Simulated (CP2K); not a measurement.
# Al2H2Cl2 (SMILES [AlH2][Al]([Cl])[Cl]) at PM3

What is the vertical ionisation energy of Al2H2Cl2 at PM3? 

Program for the calculation: CP2K 2026.2.

3 further runs of the same task are left out: 2 that didn't finish, 1 set aside as unsound or not needed.

### Step 1. The system as given

Al2H2Cl2 has 6 atoms, charge 0, and is taken as a singlet. SMILES: `[AlH2][Al]([Cl])[Cl]`. The shape comes from GFN2-xTB, which is rough for such elements, and wasn't checked as a minimum.

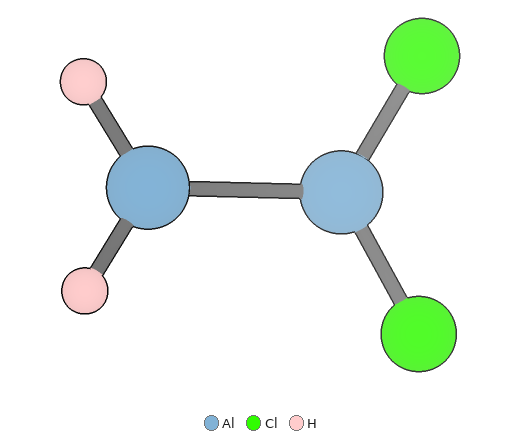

Viewed from a chosen angle; aluminium light blue, chlorine green, hydrogen pink.

### Step 2. Energy and gradient at PM3

molecule.xyz

```xyz
6

Al    -0.763150     1.016360    -0.405450
Al     0.680670    -0.924720     0.362000
Cl     1.593920    -0.854820     2.189780
Cl     0.961050    -2.561020    -0.830390
H     -1.505710     1.022090    -1.789800
H     -0.966780     2.302110     0.473860
```

calc.inp

```
&global
   project calc
   run_type ENERGY_FORCE
   print_level MEDIUM
&end global
&force_eval
   method QUICKSTEP
   &dft
      charge 0
      multiplicity 1
      &qs
         method PM3
         eps_default 1.0E-10
         &se
            &coulomb
               cutoff [angstrom] 50
               rc_range [angstrom] 0
            &end coulomb
            &exchange
               cutoff [angstrom] 50
               rc_range [angstrom] 0
            &end exchange
         &end se
      &end qs
      &poisson
         periodic NONE
         poisson_solver ANALYTIC
      &end poisson
      &scf
         scf_guess ATOMIC
         eps_scf 1.0E-07
         max_scf 100
         &diagonalization
            algorithm STANDARD
         &end diagonalization
         &mixing
            method DIRECT_P_MIXING
            alpha 0.4
         &end mixing
      &end scf
      &print
         &moments
            periodic F
            reference COM
            max_moment 1
         &end moments
         &mo ON
            energies T
            occupation_numbers T
            ndigits 6
            &each
               qs_scf 0
            &end each
            add_last NUMERIC
         &end mo
         &hirshfeld OFF
         &end hirshfeld
      &end print
   &end dft
   &subsys
      &cell
         abc [angstrom] 13.1 14.9 14
         periodic NONE
      &end cell
      &topology
         coord_file_name molecule.xyz
         coord_file_format XYZ
         &center_coordinates
         &end center_coordinates
      &end topology
   &end subsys
   &print
      &forces ON
      &end forces
   &end print
&end force_eval
```

Run with:

```sh
$ OMP_NUM_THREADS=1 cp2k.psmp -i calc.inp > calc.out 2>&1
```

Standard output:

```text
CP2K| version string:                                       CP2K version 2026.2
[...]
 GLOBAL| Method name                                                        CP2K
[...]
 GLOBAL| Run type                                                   ENERGY_FORCE
[...]
                             - Atoms:                                          6
[...]
                             - Spherical basis functions:                     18
[...]
 Number of electrons:                                                         22
[...]
     1 P_Mix/Diag. 0.40E+00    0.0     0.62803579       -25.3862477321 -2.54E+01
[...]
    40 DIIS/Diag.  0.39E-07    0.0     0.00000010       -28.0304047096 -3.91E-14
  *** SCF run converged in    40 steps ***
  Core-core repulsion energy [eV]:                            750.61060124621611
  Core Hamiltonian energy [eV]:                             -1136.73646578771286
  Two-electron integral energy [eV]:                         -753.24047533089561
  Electronic energy [eV]:                                   -1513.35670345316066
  Total energy [eV]:                                         -762.74610220694444
  Atomic reference energy [eV]:                               764.19305207050809
  Heat of formation [kcal/mol]:                                33.36745918276506
[...]
 SE_DIPOLE| Moment [Debye]          1.02328777      -1.30071464       0.53015202
 SE_DIPOLE| Derivative [a.u.]       0.00000000       0.00000000       0.00000000
 ENERGY| Total FORCE_EVAL ( QS ) energy [hartree]            -28.030404709577802
 FORCES| Atomic forces [hartree/bohr]
 FORCES|   Atom     x               y               z               |f|
 FORCES|      1 -3.25692517E-03  4.37698750E-03 -1.82536308E-03   5.75304541E-03
 FORCES|      2  4.27549279E-03 -5.25980184E-03  2.29977407E-03   7.15781494E-03
 FORCES|      3 -5.48848762E-03  2.89226894E-03 -7.37090926E-03   9.63426278E-03
 FORCES|      4 -3.48149430E-03  8.82602085E-03  2.66799676E-03   9.85584361E-03
 FORCES|      5  5.56490566E-03 -1.63003665E-03  8.85890266E-03   1.05879814E-02
 FORCES|      6  2.38650864E-03 -9.20543881E-03 -4.63040114E-03   1.05771519E-02
 FORCES| Sum     2.08166817E-16 -1.38777878E-17  1.17961196E-16
 FORCES| Total atomic force                                       2.39668230E-16
[...]
```

It took 1.4 s on 1 thread of Intel Xeon Platinum 8259CL at 2.50GHz (Skylake/Cascade Lake), shared host; peak memory 0.19 GiB.

### Step 3. The doublet cation, same level

molecule.xyz is that of step 2.

job.inp

```
&GLOBAL
  PROJECT job
  RUN_TYPE ENERGY_FORCE
  PRINT_LEVEL MEDIUM
&END

&FORCE_EVAL
  METHOD QS
  &DFT
    CHARGE 1
    MULTIPLICITY 2
    UKS T
    &QS
      METHOD PM3
      EPS_DEFAULT 1.0E-10
      &SE
        &COULOMB
          CUTOFF [angstrom] 50
          RC_RANGE [angstrom] 0
        &END
        &EXCHANGE
          CUTOFF [angstrom] 50
          RC_RANGE [angstrom] 0
        &END
      &END
    &END
    &POISSON
      PERIODIC NONE
      POISSON_SOLVER ANALYTIC
    &END
    &SCF
      SCF_GUESS ATOMIC
      EPS_SCF 1.0E-07
      MAX_SCF 40
      &OT
        MINIMIZER CG
        PRECONDITIONER FULL_SINGLE_INVERSE
      &END
      &OUTER_SCF
        EPS_SCF 1.0E-07
        MAX_SCF 10
      &END
    &END
    &PRINT
      &MOMENTS
        PERIODIC F
        REFERENCE COM
        MAX_MOMENT 1
      &END
      &MO_CUBES
        NLUMO 3
        NHOMO -1
        WRITE_CUBE F
      &END
      &HIRSHFELD OFF
      &END
    &END
  &END
  &SUBSYS
    &CELL
      ABC 13.1 14.9 14
      PERIODIC NONE
    &END
    &TOPOLOGY
      COORD_FILE_NAME molecule.xyz
      COORD_FILE_FORMAT XYZ
      &CENTER_COORDINATES
      &END
    &END
  &END
  &PRINT
    &FORCES ON
    &END
  &END
&END
```

Run with:

```sh
$ OMP_NUM_THREADS=1 cp2k.psmp -i job.inp -o job.out
```

Standard output:

```text
CP2K| version string:                                       CP2K version 2026.2
[...]
 GLOBAL| Method name                                                        CP2K
[...]
 GLOBAL| Run type                                                   ENERGY_FORCE
[...]
                             - Atoms:                                          6
[...]
                             - Spherical basis functions:                     18
[...]
 Number of electrons:                                                         11
[...]
     1 OT CG       0.80E-01    0.0     0.26124329       -24.7872162427 -2.48E+01
[...]
    39 OT CG       0.34E+00    0.0     0.00000009       -27.7431428344 -1.17E-12
  *** SCF run converged in    39 steps ***
  Core-core repulsion energy [eV]:                            750.61060124621611
  Core Hamiltonian energy [eV]:                             -1101.29721076428314
  Two-electron integral energy [eV]:                         -808.48539907019540
  Electronic energy [eV]:                                   -1505.53991029938084
  Total energy [eV]:                                         -754.92930905316473
  Atomic reference energy [eV]:                               764.19305207050809
  Heat of formation [kcal/mol]:                               213.62700587949288
[...]
 SE_DIPOLE| Moment [Debye]          0.49675151      -0.57291716       0.25757274
 SE_DIPOLE| Derivative [a.u.]       0.00000000       0.00000000       0.00000000
 *** WARNING in qs_scf_post_se.F:140 :: Printing of MO cube files not ***
 *** implemented for Semi-Empirical method.                           ***
 ENERGY| Total FORCE_EVAL ( QS ) energy [hartree]            -27.743142834365031
 FORCES| Atomic forces [hartree/bohr]
 FORCES|   Atom     x               y               z               |f|
 FORCES|      1 -1.48054051E-02  1.99823757E-02 -7.93741501E-03   2.61055151E-02
 FORCES|      2  3.05256763E-02 -4.01905238E-02  1.62633374E-02   5.30244402E-02
 FORCES|      3 -1.56373686E-02  4.19562989E-03 -2.55269266E-02   3.02283739E-02
 FORCES|      4 -7.55158263E-03  2.61951283E-02  1.32045590E-02   3.02914431E-02
 FORCES|      5  5.06652716E-03 -1.92877564E-03  7.63448574E-03   9.36350604E-03
 FORCES|      6  2.40215285E-03 -8.25383447E-03 -3.63804052E-03   9.33442342E-03
 FORCES| Sum     6.93889390E-18  1.80411242E-16 -2.98372438E-16
 FORCES| Total atomic force                                       3.48744141E-16
[...]
```

Run time: 5.4 s. Hardware: 1 thread of Intel Xeon Platinum 8259CL at 2.50GHz (Skylake/Cascade Lake), shared host; peak memory 0.19 GiB.

### Step 4. Summary of results

Level: PM3.

| quantity | value |
| --- | --- |
| singlet Al2H2Cl2: total energy | -28.03040 Eh |
| singlet Al2H2Cl2: dipole moment | 1.74 D |
| singlet Al2H2Cl2: HOMO energy | -9.02 eV |
| singlet Al2H2Cl2: heat of formation at this unrelaxed shape | 33.4 kcal/mol |
| singlet Al2H2Cl2: largest force on an atom | 0.544 eV/Å |
| doublet cation: total energy | -27.74314 Eh |
| doublet cation: heat of formation at this unrelaxed shape | 213.6 kcal/mol |
| doublet cation: largest force on an atom | 2.727 eV/Å |
| vertical ionisation energy (to the doublet cation) | 7.817 eV |

The vertical ionisation energy comes to 7.82 eV (180 kcal/mol). The largest force (singlet Al2H2Cl2) is 0.54 eV/Å: the shape isn't a stationary point for this species at this level.
